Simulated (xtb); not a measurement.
## Geometry relaxation of CH9B2GeN (part 1 of 4)

- system: CH9B2GeN
- method: GFN2-xTB (xtb 6.7.1)

The geometry comes from this level: GFN2-xTB.

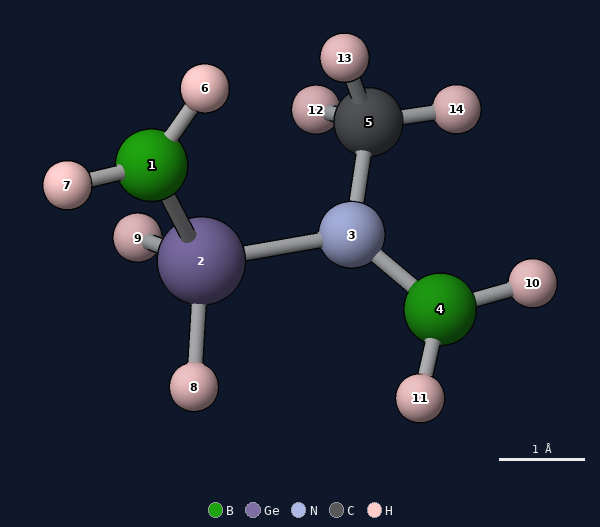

**Figure 1.** The structure as given in the input (ball-and-stick view, seen at a tilt; atoms are numbered from 1 in the order of the input). Sticks mark near contacts. Bond lengths as drawn: B–Ge 2.01 Å, B–H 1.17 Å, B–N 1.38 Å, C–H 1.09 to 1.10 Å, C–N 1.45 Å, Ge–H 1.50 to 1.52 Å and Ge–N 1.87 Å.

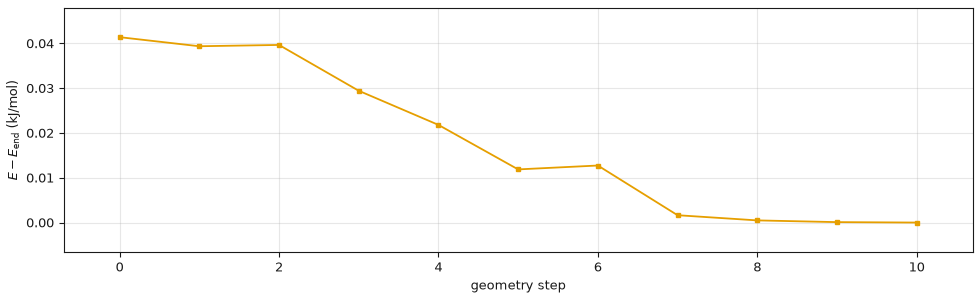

**Figure 2.** Progress of the relaxation, step by step (steps are counted from 0).

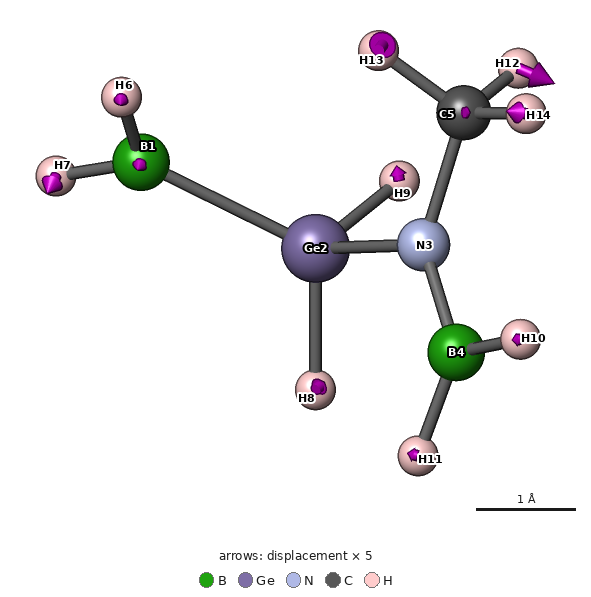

**Figure 3.** The starting structure with the displacements as pink arrows, magnified 5 times (ball-and-stick view, seen at a tilt). The two geometries are laid on each other by the best rigid fit. The largest moves after the best rigid fit, 0.085 Å, are those of H12 and H13. Largest moves by element: H 0.085 Å, B 0.025 Å, C 0.017 Å, Ge 0.013 Å, N 0.006 Å. After 10 geometry steps the energy has fallen by 0.04 kJ/mol. (Atoms are counted from 1 in the order of the input.)

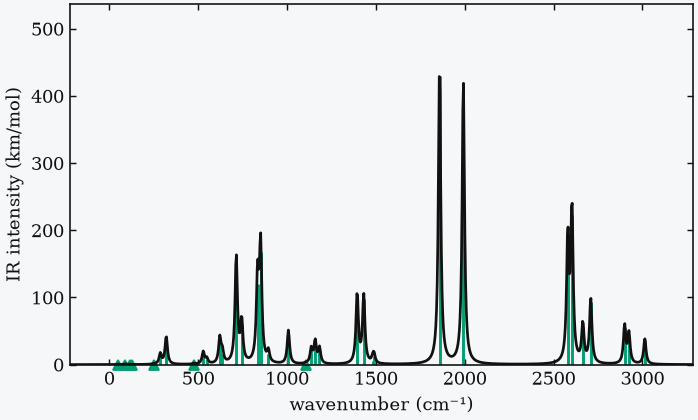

**Figure 4.** Harmonic infrared spectrum, unscaled: sticks (degenerate modes added up, dark ones marked on the axis) with a Lorentzian envelope of 16 cm⁻¹ full width, scaled to the tallest stick. 36 modes from 50 to 3013 cm⁻¹, none imaginary. The strongest line is at 1858 cm⁻¹ (429 km/mol).

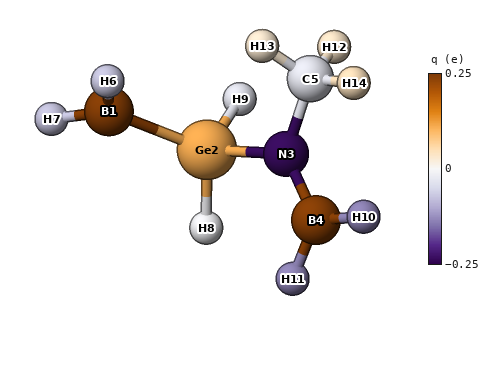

**Figure 5.** Mulliken charges, as the colour of each atom (ball-and-stick view, seen at a tilt; atoms are numbered from 1 in the order of the input). By element: B +0.24, Ge +0.11, N −0.23, C −0.03 and H −0.13 to +0.04 e.

The input and output of the run follow.

**Input file (struc.xyz)**
```
14

B     -1.03722000     1.82020000     1.28665000
Ge    -1.25020000     0.36320000    -0.08308000
N      0.28735000    -0.68714000    -0.26751000
B      0.41243000    -2.00175000     0.14782000
C      1.40062000     0.05900000    -0.82460000
H      0.00801000     2.10841000     1.71685000
H     -1.96860000     2.40588000     1.67163000
H     -2.35707000    -0.63194000     0.12699000
H     -1.48103000     0.87229000    -1.49830000
H      1.43883000    -2.56168000     0.03580000
H     -0.52740000    -2.53170000     0.60923000
H      1.14039000     0.44634000    -1.81568000
H      1.65420000     0.91473000    -0.18886000
H      2.27969000    -0.57585000    -0.91694000
```

Launched with:
```bash
xtb struc.xyz --ohess vtight -c 0 --uhf 0 | tee run.log
```

**The program's output**
```
* xtb version 6.7.1
   ID    Z sym.   atoms
    1    5 B      1, 4
    2   32 Ge     2
    3    7 N      3
    4    6 C      5
    5    1 H      6-14

           -------------------------------------------------
          |                Calculation Setup                |
           -------------------------------------------------

          program call               : xtb struc.xyz --ohess vtight -c 0 --uhf 0
          coordinate file            : struc.xyz
          omp threads                :                     1

           -------------------------------------------------
          |                 G F N 2 - x T B                 |
           -------------------------------------------------

      * Hamiltonian:
        H0-scaling (s, p, d)           1.850000    2.230000    2.230000
        zeta-weighting                 0.500000
      * Dispersion:
        s8                             2.700000
        a1                             0.520000
        a2                             5.000000
        s9                             5.000000
      * Repulsion:
        kExp                           1.500000    1.000000
        rExp                           1.000000
      * Coulomb:
        alpha                          2.000000
        third order                    shell-resolved
        anisotropic                    true
        a3                             3.000000
        a5                             4.000000
        cn-shift                       1.200000
        cn-exp                         4.000000
        max-rad                        5.000000

          ...................................................
          :                      SETUP                      :
          :.................................................:
          :  # basis functions                  35          :
          :  # atomic orbitals                  34          :
          :  # shells                           20          :
          :  # electrons                        28          :
          :  max. iterations                   250          :
          :  Hamiltonian                  GFN2-xTB          :
          :  restarted?                      false          :
          :  GBSA solvation                  false          :
          :  PC potential                    false          :
          :  electronic temp.          300.0000000     K    :
          :  accuracy                    1.0000000          :
          :  -> integral cutoff          0.2500000E+02      :
          :  -> integral neglect         0.1000000E-07      :
          :  -> SCF convergence          0.1000000E-05 Eh   :
          :  -> wf. convergence          0.1000000E-03 e    :
          :  Broyden damping             0.4000000          :
          :  net charge                          0          :
          :  unpaired electrons                  0          :
          ...................................................

 iter      E             dE          RMSdq      gap      omega  full diag
   1    -13.5068347 -0.135068E+02  0.110E+01    3.06       0.0  T
   2    -13.0184238  0.488411E+00  0.113E+01    0.68       1.0  T
   3    -14.0692313 -0.105081E+01  0.595E+00    3.39       1.0  T
   4    -14.1454727 -0.762415E-01  0.500E+00    0.81       1.0  T
   5    -14.1164480  0.290247E-01  0.421E+00    0.92       1.0  T
   6    -14.1911645 -0.747165E-01  0.980E-01    1.15       1.0  T
   7    -14.1966681 -0.550358E-02  0.543E-01    1.44       1.0  T
   8    -14.1993168 -0.264867E-02  0.318E-01    1.59       1.0  T
   9    -14.2005184 -0.120157E-02  0.185E-01    1.72       1.0  T
  10    -14.2006304 -0.112076E-03  0.511E-02    1.80       1.0  T
  11    -14.2006378 -0.733919E-05  0.363E-02    1.83       1.0  T
  12    -14.2006492 -0.113795E-04  0.617E-03    1.82       4.3  T
  13    -14.2006495 -0.304375E-06  0.240E-03    1.81      11.1  T
  14    -14.2006495 -0.849363E-08  0.511E-04    1.81      52.3  T
  15    -14.2006495 -0.235412E-08  0.146E-04    1.81     183.4  T

   *** convergence criteria satisfied after 15 iterations ***

         #    Occupation            Energy/Eh            Energy/eV
      -------------------------------------------------------------
         1        2.0000           -0.6359557             -17.3052
       ...           ...                  ...                  ...
         8        2.0000           -0.4648421             -12.6490
         9        2.0000           -0.4493686             -12.2279
        10        2.0000           -0.4336575             -11.8004
        11        2.0000           -0.4227530             -11.5037
        12        2.0000           -0.4123475             -11.2205
        13        2.0000           -0.3899675             -10.6116
        14        2.0000           -0.3768022             -10.2533 (HOMO)
        15                         -0.3101266              -8.4390 (LUMO)
        16                         -0.1710859              -4.6555
        17                         -0.1309889              -3.5644
        18                         -0.0622767              -1.6946
        19                         -0.0356295              -0.9695
       ...                                ...                  ...
        34                          1.1186901              30.4411
      -------------------------------------------------------------
                  HL-Gap            0.0666756 Eh            1.8143 eV
             Fermi-level           -0.3434644 Eh           -9.3461 eV

 SCC (total)                   0 d,  0 h,  0 min,  0.007 sec
 SCC setup                      ...        0 min,  0.000 sec (  1.122%)
 Dispersion                     ...        0 min,  0.000 sec (  0.698%)
 classical contributions        ...        0 min,  0.000 sec (  0.302%)
 integral evaluation            ...        0 min,  0.001 sec ( 13.187%)
 iterations                     ...        0 min,  0.004 sec ( 54.883%)
 molecular gradient             ...        0 min,  0.002 sec ( 28.886%)
 printout                       ...        0 min,  0.000 sec (  0.808%)

         :::::::::::::::::::::::::::::::::::::::::::::::::::::
         ::                     SUMMARY                     ::
         :::::::::::::::::::::::::::::::::::::::::::::::::::::
         :: total energy             -14.048504634706 Eh    ::
         :: gradient norm              0.000413058276 Eh/a0 ::
         :: HOMO-LUMO gap              1.814334533673 eV    ::
         ::.................................................::
         :: SCC energy               -14.200629018111 Eh    ::
         :: -> isotropic ES            0.044083149870 Eh    ::
         :: -> anisotropic ES          0.007819779416 Eh    ::
         :: -> anisotropic XC          0.004511705174 Eh    ::
         :: -> dispersion             -0.008507482305 Eh    ::
         :: repulsion energy           0.152124383405 Eh    ::
         :: add. restraining           0.000000000000 Eh    ::
         :: total charge               0.000000000000 e     ::
         :::::::::::::::::::::::::::::::::::::::::::::::::::::

      -----------------------------------------------------------
     |                   =====================                   |
     |                        A N C O P T                        |
     |                   =====================                   |
     |               Approximate Normal Coordinate               |
     |                Rational Function Optimizer                |
      -----------------------------------------------------------
      -----------------------------------------------------------
     |                   =====================                   |
     |                        A N C O P T                        |
     |                   =====================                   |
     |               Approximate Normal Coordinate               |
     |                Rational Function Optimizer                |
      -----------------------------------------------------------

          ...................................................
          :                      SETUP                      :
          :.................................................:
          :   optimization level         verytight          :
          :   max. optcycles                   280          :
          :   ANC micro-cycles                  20          :
          :   degrees of freedom                36          :
          :.................................................:
          :   RF solver                   davidson          :
          :   write xtbopt.log                true          :
          :   linear?                        false          :
          :   energy convergence         0.1000000E-06 Eh   :
          :   grad. convergence          0.2000000E-03 Eh/α :
          :   maxmium RF displ.          1.0000000          :
          :   Hlow (freq-cutoff)         0.1000000E-01      :
          :   Hmax (freq-cutoff)         5.0000000          :
          :   S6 in model hess.         20.0000000          :
          ...................................................

generating ANC from exact Hessian ...
Using Lindh-Hessian (1995)
 Shifting diagonal of input Hessian by    9.3872248816559943E-003
 Lowest  eigenvalues of input Hessian
    0.000000    0.000000    0.000000    0.000000    0.000000    0.000000
    0.010000    0.010304    0.011126    0.012742    0.014192    0.015988
    0.016773    0.018795    0.021371    0.022432    0.025622    0.027454
 Highest eigenvalues
    0.856116    0.956040    1.098631    1.132767    1.314758    1.614180

........................................................................
.............................. CYCLE    1 ..............................
........................................................................

 iter      E             dE          RMSdq      gap      omega  full diag
   1    -14.2006495 -0.142006E+02  0.556E-05    1.81       0.0  T
   2    -14.2006495 -0.374989E-11  0.246E-05    1.81    1088.1  T
   3    -14.2006495 -0.223643E-11  0.232E-05    1.81    1152.4  T
     SCC iter.                  ...        0 min,  0.001 sec
     gradient                   ...        0 min,  0.002 sec
 * total energy  :   -14.0485046 Eh     change       -0.2628102E-09 Eh
   gradient norm :     0.0004122 Eh/α   predicted     0.0000000E+00 (-100.00%)
   displ. norm   :     0.0140789 α      lambda       -0.1627773E-05
   maximum displ.:     0.0065640 α      in ANC's #1, #6, #7, ...

........................................................................
.............................. CYCLE    2 ..............................
........................................................................

 iter      E             dE          RMSdq      gap      omega  full diag
   1    -14.2005756 -0.142006E+02  0.371E-02    1.81       0.0  T
   2    -14.2005756 -0.165852E-07  0.219E-02    1.81       1.2  T
   3    -14.2005751  0.534978E-06  0.985E-03    1.81       2.7  T
   4    -14.2005756 -0.569616E-06  0.136E-03    1.81      19.6  T
   5    -14.2005757 -0.116019E-07  0.418E-04    1.81      63.9  T
   6    -14.2005757  0.858282E-10  0.238E-04    1.81     112.5  T
     SCC iter.                  ...        0 min,  0.002 sec
     gradient                   ...        0 min,  0.002 sec
 * total energy  :   -14.0485054 Eh     change       -0.7765563E-06 Eh
   gradient norm :     0.0003588 Eh/α   predicted    -0.8146875E-06 (   4.91%)
   displ. norm   :     0.0287879 α      lambda       -0.2999757E-05
   maximum displ.:     0.0175583 α      in ANC's #6, #1, #7, ...

........................................................................
.............................. CYCLE    3 ..............................
........................................................................

 iter      E             dE          RMSdq      gap      omega  full diag
   1    -14.2004369 -0.142004E+02  0.381E-02    1.81       0.0  T
   2    -14.2004370 -0.103650E-06  0.230E-02    1.81       1.2  T
   3    -14.2004365  0.489245E-06  0.898E-03    1.81       3.0  T
   4    -14.2004371 -0.548671E-06  0.228E-03    1.81      11.7  T
   5    -14.2004371 -0.779880E-08  0.118E-03    1.81      22.6  T
   6    -14.2004371 -0.247418E-08  0.415E-04    1.81      64.5  T
   7    -14.2004371 -0.247619E-09  0.188E-04    1.81     142.1  T
     SCC iter.                  ...        0 min,  0.002 sec
     gradient                   ...        0 min,  0.002 sec
 * total energy  :   -14.0485053 Eh     change        0.9272236E-07 Eh
   gradient norm :     0.0009554 Eh/α   predicted    -0.1499303E-05 (*******%)
   displ. norm   :     0.0184408 α      lambda       -0.4078807E-05
   maximum displ.:     0.0102598 α      in ANC's #7, #1, #2, ...

........................................................................
.............................. CYCLE    4 ..............................
........................................................................

 iter      E             dE          RMSdq      gap      omega  full diag
   1    -14.2004695 -0.142005E+02  0.344E-02    1.81       0.0  T
   2    -14.2004695 -0.239849E-07  0.206E-02    1.81       1.3  T
   3    -14.2004685  0.954741E-06  0.119E-02    1.81       2.2  T
   4    -14.2004696 -0.103867E-05  0.143E-03    1.81      18.6  T
   5    -14.2004696 -0.641881E-08  0.625E-04    1.81      42.7  T
   6    -14.2004696 -0.416160E-09  0.225E-04    1.81     118.9  T
     SCC iter.                  ...        0 min,  0.002 sec
     gradient                   ...        0 min,  0.002 sec
 * total energy  :   -14.0485092 Eh     change       -0.3864416E-05 Eh
   gradient norm :     0.0005532 Eh/α   predicted    -0.2040961E-05 ( -47.19%)
   displ. norm   :     0.0341214 α      lambda       -0.2627951E-05
   maximum displ.:     0.0205455 α      in ANC's #7, #1, #2, ...
```

Run time: the xtb run behind this (14 atoms in its input) took 0.48 s (wall time) on one thread of Intel Xeon Platinum 8488C (Sapphire Rapids). The host was shared, so the time is rough.
